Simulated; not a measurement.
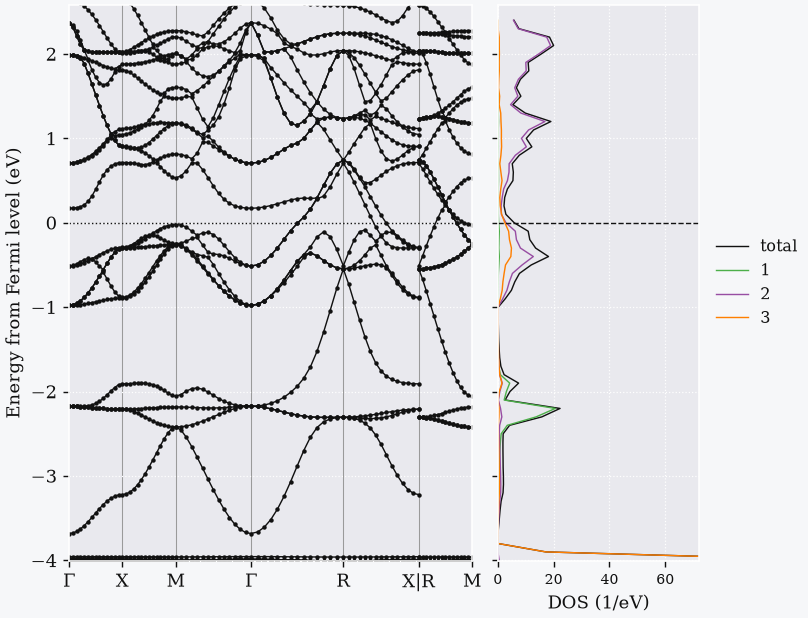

Band structure and density of states. Energies are counted from the Fermi level. The partial curves are projected on Löwdin-orthogonalised atomic shells.

Calculation on LuSc₃F, space group Pm-3m (No. 221), 5 atoms in the cell.

Level of theory: DFT PBE, scalar-relativistic, plane waves, PAW, no spin polarisation, 8×8×8 k mesh, Gaussian smearing of 0.1 eV.

Question: The numbered curves are projections. Which is which? The candidates: F, Lu, Sc.

Answer: 1 is F; 2 is Sc; 3 is Lu.

Question: Does this material conduct, going by its bands?

Answer: A metal: 3 bands cross the Fermi level along this path.

The structure is an invented one, so it need not be a known or stable phase. The electron count is odd and the run has no spin polarisation, so a magnetic state may lie lower. Spin-orbit coupling is left out, which matters for Lu.

Run time: the PBE single point behind this (5 atoms in its input) needed 3.6 min of wall time on one thread of Intel Xeon at 2.5 GHz (Skylake/Cascade Lake), with a peak memory of 0.66 GiB. The host was shared with other jobs. The program was a development build.
